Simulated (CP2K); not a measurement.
# CH5OSi (SMILES [CH2]O[SiH3]): a chain of runs

We compute a structure relaxation (GFN2-xTB), then the harmonic vibrations of CH5OSi. 

Program for the calculation: CP2K 2026.2.

3 further runs of the same task are left out: 1 that didn't finish, 2 set aside as unsound or not needed.

### Step 1. The molecule

The species is CH5OSi (8 atoms), meant as a doublet with charge 0. SMILES: `[CH2]O[SiH3]`. All atoms were displaced at random from a relaxed shape. The run starts from this shape.

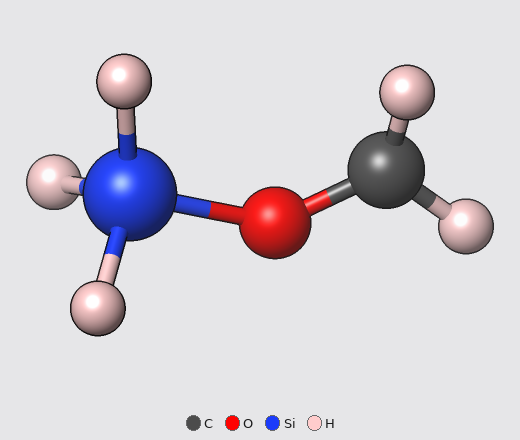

Viewed from a chosen angle; carbon dark grey, oxygen red, silicon blue, hydrogen pink.

### Step 2. A structure relaxation at GFN2-xTB (run 1)

The input, molecule.xyz:

```xyz
8

C     -0.610420     0.818987    -1.188593
O     -0.004806    -0.193513    -0.592509
Si     0.408143    -0.673479     0.946669
H     -0.630640     0.783271    -2.322810
H     -0.848412     1.729636    -0.700962
H      0.083570     0.356206     1.922606
H      1.893557    -0.892109     0.840539
H     -0.341447    -1.932662     1.204753
```

The input, run.inp:

```
&GLOBAL
    PROJECT_NAME run
    RUN_TYPE GEO_OPT
    PRINT_LEVEL LOW
&END GLOBAL

&FORCE_EVAL
    METHOD Quickstep
    &DFT
        CHARGE 0
        MULTIPLICITY 2
        UKS T
        &QS
            METHOD XTB
            EPS_DEFAULT 1.0E-10
            &XTB
                GFN_TYPE TBLITE
                &TBLITE
                    METHOD GFN2
                &END TBLITE
                CHECK_ATOMIC_CHARGES F
            &END XTB
        &END QS
        &POISSON
            PERIODIC NONE
            POISSON_SOLVER ANALYTIC
        &END POISSON
        &SCF
            SCF_GUESS ATOMIC
            EPS_SCF 1.0E-07
            MAX_SCF 150
            ADDED_MOS 2
            &DIAGONALIZATION
                ALGORITHM STANDARD
            &END DIAGONALIZATION
            &MIXING
                METHOD DIRECT_P_MIXING
                ALPHA 0.4
            &END MIXING
        &END SCF
        &PRINT
            &MOMENTS
                PERIODIC F
                REFERENCE COM
                MAX_MOMENT 1
            &END MOMENTS
            &MULLIKEN OFF
            &END MULLIKEN
            &HIRSHFELD OFF
            &END HIRSHFELD
        &END PRINT
    &END DFT
    &SUBSYS
        &CELL
            ABC [angstrom] 14.7 15.7 16.2
            PERIODIC NONE
        &END CELL
        &TOPOLOGY
            COORD_FILE_NAME molecule.xyz
            COORD_FILE_FORMAT XYZ
            &CENTER_COORDINATES
            &END CENTER_COORDINATES
        &END TOPOLOGY
    &END SUBSYS
&END FORCE_EVAL

&MOTION
    &GEO_OPT
        OPTIMIZER LBFGS
        MAX_ITER 100
        MAX_FORCE 1.0E-04
        RMS_FORCE 6.7E-05
    &END GEO_OPT
    &PRINT
        &TRAJECTORY
            &EACH
                GEO_OPT 1
            &END EACH
        &END TRAJECTORY
        &FORCES ON
            &EACH
                GEO_OPT 1
            &END EACH
        &END FORCES
        &RESTART OFF
        &END RESTART
        &RESTART_HISTORY OFF
        &END RESTART_HISTORY
    &END PRINT
&END MOTION
```

Command:

```bash
$ OMP_NUM_THREADS=1 cp2k.psmp run.inp > run.out
```

Log:

```text
CP2K| version string:                                       CP2K version 2026.2
[...]
 GLOBAL| Method name                                                        CP2K
[...]
 GLOBAL| Run type                                                        GEO_OPT
[...]
                             - Atoms:                                          8
[...]
                             - Spherical basis functions:                     22
[...]
 Number of electrons:                                                         10
[...]
  *** SCF run converged in    19 steps ***
[...]
 ENERGY| Total FORCE_EVAL ( QS ) energy [hartree]            -10.454832888737204
[...]
 OPT| Step number                                                              1
[...]
 OPT| Total energy [hartree]                                      -10.4580126161
[...]
 OPT| Step number                                                             27
[...]
 OPT| Total energy [hartree]                                      -10.4591496697
[...]
 OPT| Step number                                                             28
[...]
 OPT| Total energy [hartree]                                      -10.4591497667
[...]
 ***                    GEOMETRY OPTIMIZATION COMPLETED                      ***
[...]
  *** SCF run converged in     2 steps ***
[...]
  Fermi energy:                                                -0.29627987743227
[...]
 TB_DIPOLE| Moment [Debye]          0.04825695       0.15601449       0.71668925
 TB_DIPOLE| Derivative [a.u.]       0.00000000       0.00000000       0.00000000
 ENERGY| Total FORCE_EVAL ( QS ) energy [hartree]            -10.459149766667535
[...]
```

Wall time 3.6 s (1 thread of Intel Xeon Platinum 8488C (Sapphire Rapids), shared host); peak memory 0.19 GiB.

Steps, from the record of the run:

```
step  energy from the first frame kept (eV)  largest force (eV/Å)
   1                                 0.0000                0.5234
   3                                -0.0226                0.2402
   5                                -0.0268                0.0938
   7                                -0.0281                0.1145
   9                                -0.0293                0.0922
  11                                -0.0297                0.0361
  13                                -0.0300                0.0310
  15                                -0.0303                0.1000
  17                                -0.0306                0.0161
  19                                -0.0307                0.0772
  21                                -0.0309                0.0143
  23                                -0.0309                0.0183
  25                                -0.0309                0.0127
  27                                -0.0309                0.0101
  29                                -0.0309                0.0029
```

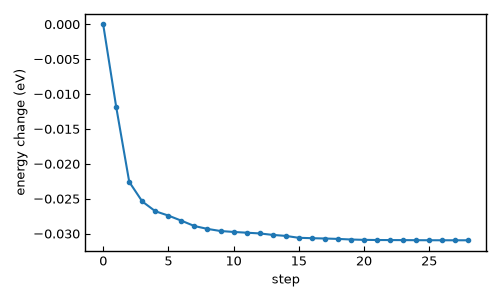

Energy along the run.

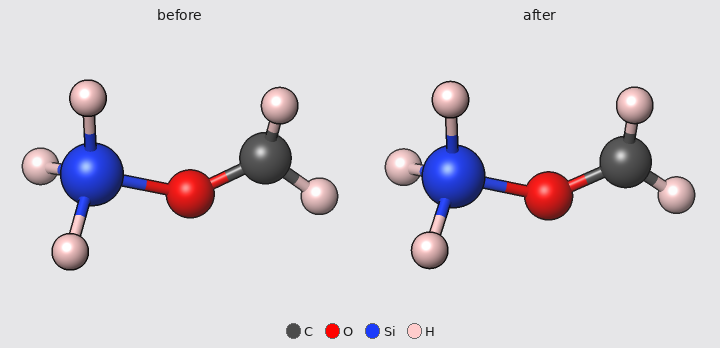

Before and after, at one scale.

After the run. Bond lengths: C1–O2 1.339 Å, O2–Si3 1.624 Å, C1–H4 1.072 Å, C1–H5 1.073 Å, Si3–H6 1.463 Å, Si3–H7 1.461 Å, Si3–H8 1.460 Å. Angles: C1–O2–Si3 137.9°, O2–C1–H4 116.7°, O2–C1–H5 120.2°, O2–Si3–H6 111.5°, O2–Si3–H7 105.0°, O2–Si3–H8 104.8°, H4–C1–H5 123.0°, H6–Si3–H7 111.1°, H6–Si3–H8 111.3°, H7–Si3–H8 112.8°.

### Step 3. Vibrational wavenumbers at GFN2-xTB (run 2)

The input, molecule.xyz:

```xyz
8

C      6.270766     8.777571     7.092269
O      6.824340     7.723243     7.705256
Si     7.242036     7.288370     9.213386
H      6.178792     8.721544     6.025901
H      5.971627     9.637371     7.660497
H      6.909261     8.331497    10.184190
H      8.684519     7.064095     9.157475
H      6.487625     6.064750     9.471534
```

The input, mol.inp:

```
&force_eval
  method QUICKSTEP
  &dft
    charge 0
    multiplicity 2
    uks T
    &qs
      method XTB
      eps_default 1.0E-10
      &xtb
        gfn_type TBLITE
        &tblite
          method GFN2
        &end
        check_atomic_charges F
      &end
    &end
    &poisson
      periodic NONE
      poisson_solver ANALYTIC
    &end
    # self-consistent field
    &scf
      scf_guess ATOMIC
      eps_scf 1.0E-08
      max_scf 150
      added_mos 2
      &diagonalization
        algorithm STANDARD
      &end
      &mixing
        method DIRECT_P_MIXING
        alpha 0.4
      &end
    &end
    &print
      &moments
        periodic F
        reference COM
        max_moment 1
      &end
      &mulliken OFF
      &end
      &hirshfeld OFF
      &end
    &end
  &end
  &subsys
    # vacuum box
    &cell
      abc [angstrom] 14.7 15.6 16.2
      periodic NONE
    &end
    &topology
      coord_file_name molecule.xyz
      coord_file_format XYZ
      &center_coordinates
      &end
    &end
  &end
&end

# normal modes by finite differences
&vibrational_analysis
  dx 0.005
  intensities T
  nproc_rep 1
  &print
    &program_run_info ON
    &end
  &end
&end

&global
  project_name mol
  run_type VIBRATIONAL_ANALYSIS
  print_level LOW
&end
```

Command:

```bash
$ OMP_NUM_THREADS=1 cp2k.psmp mol.inp > mol.out
```

Log:

```text
CP2K| version string:                                       CP2K version 2026.2
[...]
 GLOBAL| Method name                                                        CP2K
[...]
 GLOBAL| Run type                                           VIBRATIONAL_ANALYSIS
[...]
                             - Atoms:                                          8
[...]
                             - Spherical basis functions:                     22
[...]
  Dipole moment [Debye]
    X=    0.00106885 Y=    0.00562831 Z=   -0.01401868     Total=     0.01514410
 VIB|
[...]
 VIB|Frequency (cm^-1) -1.5239891077E+02    1.2464544078E+02    1.9869124742E+02
 VIB|IR int (KM/Mole)   1.6736710774E+00    2.8850091587E+00    1.4469773959E+00
[...]
 VIB|Frequency (cm^-1)  1.3673192770E+03    2.2531995596E+03    2.2680429863E+03
 VIB|IR int (KM/Mole)   1.0357694372E+02    2.1136207804E+02    2.2779674909E+02
[...]
 VIB|Frequency (cm^-1)  2.2899643214E+03    3.1057808671E+03    3.1575846026E+03
 VIB|IR int (KM/Mole)   7.3128872951E+01    3.2047579842E+01    3.4106671458E+01
[...]
```

Wall time 3.9 s (1 thread of Intel Xeon Platinum 8488C (Sapphire Rapids), shared host); peak memory 0.19 GiB.

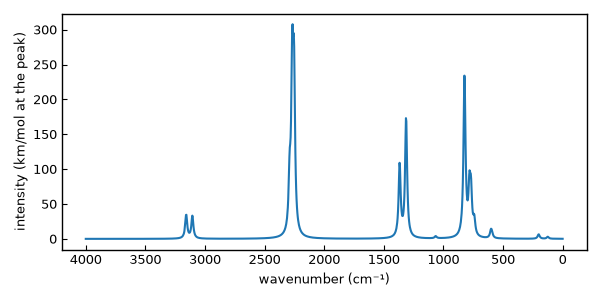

Harmonic infrared spectrum, unscaled, lines broadened by 10 cm⁻¹.

### Step 4. What came out

| quantity | value |
| --- | --- |
| run 1, GFN2-xTB: total energy at the end | -10.45915 Eh |
| run 1, GFN2-xTB: dipole moment (from atomic charges alone) | 0.74 D |
| run 2, GFN2-xTB: lowest harmonic wavenumber | 152i cm⁻¹ (imaginary) |
| run 2, GFN2-xTB: highest harmonic wavenumber | 3158 cm⁻¹ |

**Reading.** The dipole (run 1, GFN2-xTB) comes from point charges on the atoms alone, without atomic dipoles, so it is partial. The optimisation (run 1, GFN2-xTB) took 28 steps and changed the energy by -0.117 eV. 1 mode is imaginary (lowest 152i cm⁻¹): a first-order saddle point.
